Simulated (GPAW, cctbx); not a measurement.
## How far are the atoms of Mg2Bi2Se5 from free atoms?

Aim: compute the bonding part of the density of Mg2Bi2Se5, find which reflections carry it, and see how it biases an ordinary refinement.

The cell comes from substitution in a known structure type and wasn't matched to any measured phase. All numbers below are calculated.

## Step 1: Find the equilibrium geometry

The density hangs on the geometry, so cell and atoms are relaxed first, with the symmetry held. The cutoff is set higher than for the density because stress converges slowly with plane waves.

Settings: GPAW 26.7.0, PBE, 570 eV, 4×4×1 k-points (along the axes of the calculation cell), Fermi–Dirac width 0.05 eV, BFGS to 0.03 eV/Å.

```text
cell
1.0
     4.085000000    0.000000000    0.000000000
    -2.042500000    3.537713774    0.000000000
     0.000000000    0.000000000   16.045000000
Bi Se Mg
2 5 2
Direct
0.000000000 0.000000000 0.329400000
0.000000000 0.000000000 0.670600000
0.333333333 0.666666667 0.412400000
0.000000000 0.000000000 0.000000000
0.666666667 0.333333333 0.215400000
0.333333333 0.666666667 0.784600000
0.666666667 0.333333333 0.587600000
0.666666667 0.333333333 0.891500000
0.333333333 0.666666667 0.108500000
```

```console
$ OMP_NUM_THREADS=1 mpirun -n 4 gpaw python run.py > gpaw.log
```

```text
BFGS:    0      -35.593948        1.917933
BFGS:    1      -35.819162        1.590420
BFGS:    2      -36.440472        0.789799
BFGS:    3      -36.476935        0.640753
...
BFGS:   27      -36.772534        0.105150
BFGS:   28      -36.775438        0.045330
BFGS:   29      -36.776291        0.006766
cell  4.0751 4.0751 16.7243  90.00 90.00 120.00
volume 240.524 A^3, largest force 0.005 eV/A, largest stress 0.04 GPa
```

After 29 steps the volume has changed by +3.7 % and the energy by -1.182 eV; the largest stress left is 0.04 GPa. It took 6.7 min on 4 cores of Arm Neoverse V1 (shared host), peak memory 1.6 GiB.

Relaxed structure: P-3m1 (no. 164), a = 4.0751 Å, b = 4.0751 Å, c = 16.7243 Å, α = 90.00°, β = 90.00°, γ = 120.00°.

```
atom  mult.    x    y       z
 Bi1      2    0    0  0.3026
 Se1      2  1/3  2/3  0.3982
 Se2      1    0    0       0
 Se3      2  2/3  1/3  0.1800
 Mg1      2  2/3  1/3  0.9070
```

## Step 2: Density and charge transfer

X-rays see the whole electron density, so the PAW density is rebuilt with its core regions. Subtracting spherical free atoms from the same code cancels the cores and leaves the deformation density Δρ, the part due to bonding.

Settings: PBE, 450 eV, 5×5×2 k-points (along the axes of the calculation cell), Fermi–Dirac width 0.05 eV; primitive cell of 9 atoms.

```console
$ OMP_NUM_THREADS=1 mpirun -n 4 gpaw python run.py > gpaw.log
```

```text
|iter:   1|       0s |  -38.236846 | -0.08 |       |
|iter:   2|       1s |  -37.789702 | -1.47 | -1.16 |
|iter:   3|       2s |  -37.048194 | -1.14 | -1.21 |
...
|iter:  10|      12s |  -36.708365c| -6.21 | -3.99 |
|iter:  11|      14s |  -36.708365c| -7.24 | -4.90c|
|iter:  12|      15s |  -36.708365c| -7.61c| -5.27c|
```

```text
grid (40, 40, 168)  electrons 360.000  moved by bonding 1.847 e
deformation density beyond 0.5 A of the nuclei: max 0.079, min -0.073 e/A^3
atom        x       y       z   Voronoi charge  moment
Bi1    0.0000  0.0000  0.3026      0.377       0.00
Bi2    0.0000  0.0000  0.6974      0.377       0.00
Se3    0.3333  0.6667  0.3982     -0.207       0.00
Se4    0.0000  0.0000  0.0000     -0.358       0.00
Se5    0.6667  0.3333  0.1800     -0.323       0.00
Se6    0.3333  0.6667  0.8200     -0.323       0.00
Se7    0.6667  0.3333  0.6018     -0.207       0.00
Mg8    0.6667  0.3333  0.9070      0.332       0.00
Mg9    0.3333  0.6667  0.0930      0.332       0.00
mean inner potential of superposed free atoms 14.514 V
total magnetic moment 0.000 muB
```

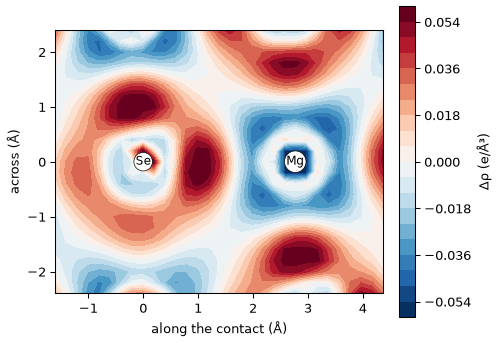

Deformation density in a plane through the shortest contact of the Se atom at the origin; red gains electrons, blue loses them.

Se gains most (-0.28 e) and Bi loses most (+0.38 e), in averages over each element's sites; Se is the most electronegative element, but the order of the others doesn't follow electronegativity. Such charges fall far short of formal ones, since overlapping free atoms already put density on their neighbours. Along the shortest contact from the Se atom at the map's origin, Se–Mg at 2.77 Å, Δρ is +0.04 e/Å³ at the midpoint and highest, +0.07, 1.02 Å from Se (points within 0.5 Å of a nucleus left out): little piles up between the atoms. At the midpoints of other shortest contacts it is +0.06 (Bi–Se, 2.85 Å) e/Å³. Point values carry grid noise of about 0.01 e/Å³. The run needed 12 iterations, 22 s.

## Step 3: Structure factors

The Fourier components of Δρ, added to those of the free atoms, give the static X-ray structure factors; the Mott–Bethe relation turns them into the Fourier components V of the potential that fast electrons feel.

```text
static structure factors of the conventional cell: F in electrons, V (Mott-Bethe) in volts
   h  k  l      d  |F| table  |F| free   |F| DFT   change   |V| free  |V| DFT  change %
   0  0  1 16.7243    25.484    25.463    25.437   -0.026     0.251    0.112    -55.5
   0  0  2  8.3621   109.500   109.425   109.320   -0.106     2.821    2.962      5.0
   0  0  3  5.5748   120.567   120.471   120.234   -0.237     3.213    3.353      4.4
   0  0  4  4.1811     7.866     7.936     8.009    0.073     1.051    1.027     -2.3
   1  0  0  3.5291   110.912   110.791   110.652   -0.138     2.186    2.219      1.5
   1  0 -1  3.4531    22.541    22.501    22.338   -0.162     0.272    0.309     13.5
   1  0  1  3.4531     9.505     9.494     8.969   -0.525     0.200    0.319     59.7
   0  0  5  3.3449    32.131    32.022    31.139   -0.884     0.016    0.172        -
   1  0  2  3.2514     9.718     9.620     8.696   -0.924     0.485    0.299    -38.4
   1  0 -2  3.2514   153.232   153.175   153.368    0.193     3.896    3.857     -1.0
   1  0  3  2.9819    95.621    95.540    95.635    0.095     1.749    1.733     -0.9
   1  0 -3  2.9819   243.824   243.851   244.029    0.178     7.275    7.245     -0.4
   0  0  6  2.7874    74.462    74.461    74.877    0.417     1.602    1.540     -3.9
   1  0  4  2.6969    65.437    65.450    65.551    0.100     1.691    1.677     -0.8
```

The largest X-ray change is -0.92 e on 102, 9.6 % of |F|. For electrons V goes as (Z − F)/g², so a change of F counts against Z − F, which is small at low angle and wherever the atoms' terms cancel: |V| of 101 moves by +59.7 % (0.20 to 0.32 V) against -5.5 % in |F|. The last three rows still change by up to 0.42 e; the table stops while the angles are still low. The tabulated Hartree–Fock atoms differ from the free DFT atoms by up to 0.12 e, so the choice of reference atom matters too.

## Step 4: Convergence

Cutoff and k-mesh: one is changed at a time, to find what the result needs.

| run | ΔF 102 (e) | ΔF 005 (e) | ΔF 101 (e) | q(Se) (e) | moved (e) | time |
| --- | --- | --- | --- | --- | --- | --- |
| 450 eV 5×5×2 | -0.924 | -0.884 | -0.525 | -0.284 | 1.847 | 22 s |
| 250 eV 5×5×2 | -0.923 | -0.882 | -0.523 | -0.280 | 1.818 | 13 s |
| 350 eV 5×5×2 | -0.926 | -0.885 | -0.526 | -0.283 | 1.833 | 19 s |
| 750 eV 5×5×2 | -0.923 | -0.883 | -0.526 | -0.284 | 1.867 | 52 s |
| 450 eV 2×2×1 | -1.109 | -0.862 | -0.564 | -0.311 | 2.066 | 10 s |
| 450 eV 4×4×1 | -0.923 | -0.880 | -0.525 | -0.283 | 1.847 | 14 s |

Within 0.02 e of the base on all three: 250 eV 5×5×2, 450 eV 4×4×1, 350 eV 5×5×2 and 750 eV 5×5×2. The largest error, 0.185 e, comes with 450 eV 2×2×1. The moved charge is off by up to 12 % among these runs. Times are from shared hosts.

## Step 5: Refining ordinary atoms against data with bonding

Routine crystallography fits spherical atoms. To see the bias, intensities are simulated from tabulated atoms plus the DFT change ΔF, so that bonding alone can misfit (15724 reflections of the full sphere, merged to the counts below, to 0.4 Å, 1.5 % proportional noise plus counting noise, assumed isotropic U as listed, Δρ smeared by the mean U) and refined with cctbx over different ranges.

```
                    range  data      R1  GooF  U Bi1 (true 0.0021)  U Se1 (true 0.0029)  U Se2 (true 0.0029)  U Se3 (true 0.0029)  largest shift (Å)  Δρ max, min (e/Å³)
                 all data  1614  0.0043  0.95               0.0021               0.0029               0.0029               0.0029             0.0002         0.71, -0.67
 low resolution, d > 0.84   216  0.0040  1.12               0.0021               0.0029               0.0029               0.0029             0.0005         0.27, -0.24
     high order, d < 0.75  1319  0.0045  0.92               0.0021               0.0029               0.0029               0.0029             0.0002         0.54, -0.62
occupancies free, d > 0.7   347  0.0038  1.05               0.0021               0.0029               0.0029               0.0029             0.0007         0.25, -0.37
```

With all data GooF is 0.95, so at this noise the bonding hardly shows; the top residual peak lies 0.62 Å from Se and 2.50 Å from Mg. No U is off by more than 3 s.u. at low resolution. With Bi1 held at 1 and the scale free, the other occupancies refine to Se1 1.001(0.001), Se2 1.002(0.002), Se3 1.000(0.001) and Mg1 0.997(0.005), within three s.u. of full.

## Step 6: Answer

Bonding moves 1.85 e in the primitive cell of Mg2Bi2Se5 and changes the structure factors of the conventional cell in the table above by at most 0.92 e (102, 9.6 %). The shortest bond, Se–Mg, has Δρ = +0.04 e/Å³ at its midpoint. Within 0.02 e of the base on all three: 250 eV 5×5×2, 450 eV 4×4×1, 350 eV 5×5×2 and 750 eV 5×5×2. The largest error, 0.185 e, comes with 450 eV 2×2×1. The moved charge is off by up to 12 % among these runs. With all data GooF is 0.95, so at this noise the bonding hardly shows. Limits: static density, frozen cores, no spin–orbit coupling.

[Outputs are excerpts: Python notices, other lines and further rows are left out; steps that failed or that the build refused (PBEsol, TPSS) are not shown.]

[Logs are printed without paths, hosts, clocks, repeated set-up lines and the standing remarks that a program may print on its own settings, such as how far it seeks lower states.]
